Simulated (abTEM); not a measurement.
# BaTiO₃ seen along [100] in a scanning transmission electron microscope

BaTiO₃, tetragonal, space group P4mm (No. 99); a = 3.999 Å and c = 4.208 Å. Multislice simulation (abTEM) with 200 keV electrons focused to a probe of 18 mrad half-angle, through 40 Å of crystal along [100], averaged over 2 snapshots of vibrating atoms. The potential is that of free atoms plus the change by bonding from a PBE density from GPAW (a 550 eV cutoff and 5 × 5 × 5 k-points). The annular bright-field detector collects from 9 to 18 mrad.

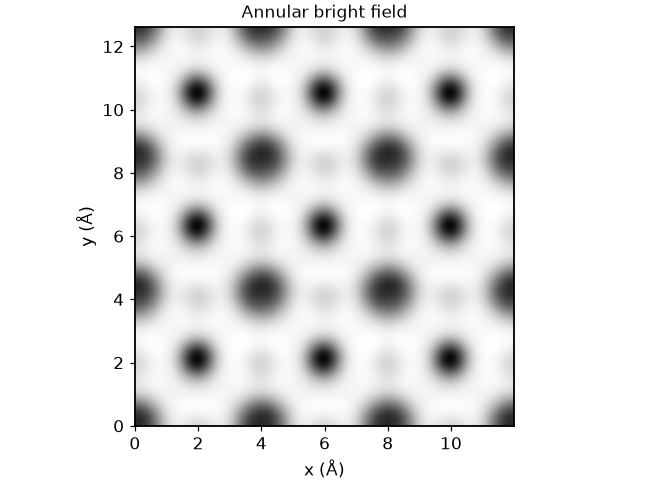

In the annular bright field atoms are dark: the Ti/O column lies about 49 % under the open gap, Ba about 40 %, O (a) about 6 % and O (b) about 6 %. In the length of one repeat the Ti/O column holds two atoms and the Ba column one.

The run (abTEM, STEM image, BaTiO3) took 15 s on 1 thread of Arm Neoverse V1, shared host.
